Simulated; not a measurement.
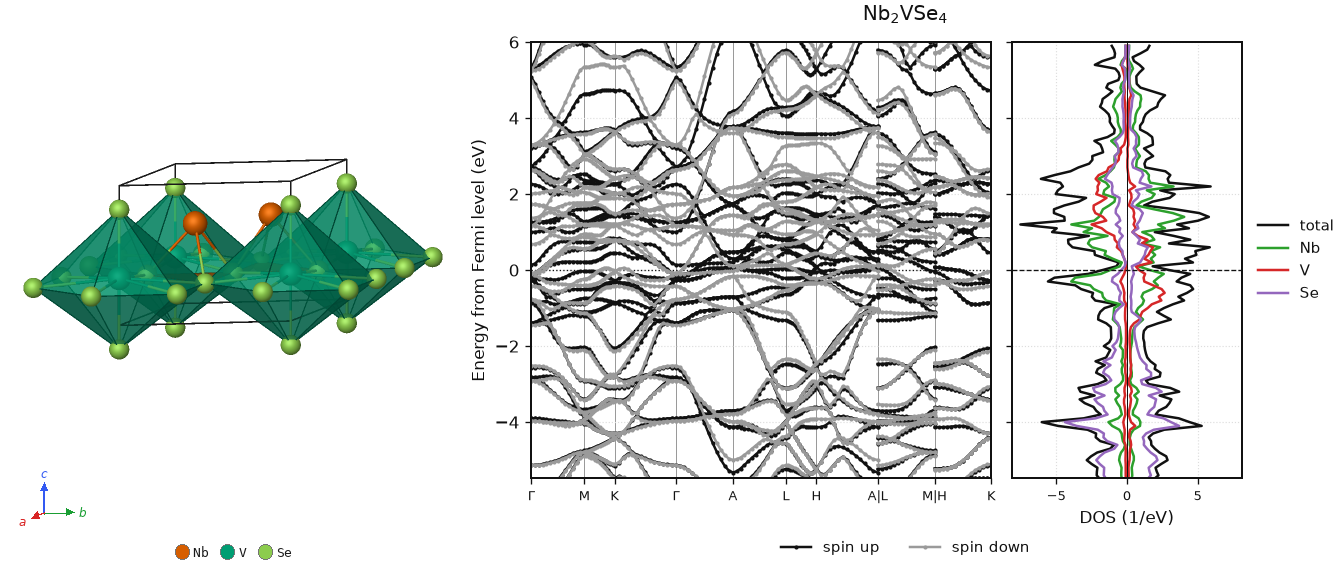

Band structure and density of states, beside the structure. Energies are counted from the Fermi level. The partial curves are projected on Löwdin-orthogonalised atomic shells. Spin-down states are drawn negative.

System: Nb2VSe4, space group P6mm, 7 atoms in the cell.

Level of theory: DFT PBE, scalar-relativistic, plane waves, PAW, spin-polarised, 6×6×8 k mesh, Gaussian smearing of 0.1 eV.

Question: Metal, semiconductor or insulator?

Answer: A metal: bands cross the Fermi level along this path.

Question: What do the unequal spin channels mean for the moment?

Answer: The two spin channels differ: the cell has a net moment of 1.3 μB, with spin up in the majority. Local moments are larger (3.5 μB in all) and partly cancel.

Question: Which levels at H lie nearest to the Fermi level?

Answer: At H the nearest levels lie 0.06 eV below and 0.08 eV above the Fermi level.

Question: What is the density of states at the Fermi level?

Answer: The density of states at the Fermi level isn't well fixed here: it changes fast, and within 0.3 eV it runs from 2.6 to 9.1 per eV and cell.

The structure is an invented one, so it need not be a known or stable phase.

The run behind this (7 atoms in its input, 3 SCF iterations) took 3.4 min on one thread of Intel Xeon 6975P-C (Granite Rapids), with a peak memory of 1.3 GiB. Launch command: `dft run input.yaml --threads 1 --pin off --max-ram 2560MiB --backend cpu --events-out ev --progress --plain --runs-dir out`. The host was shared, and the program was a development build.
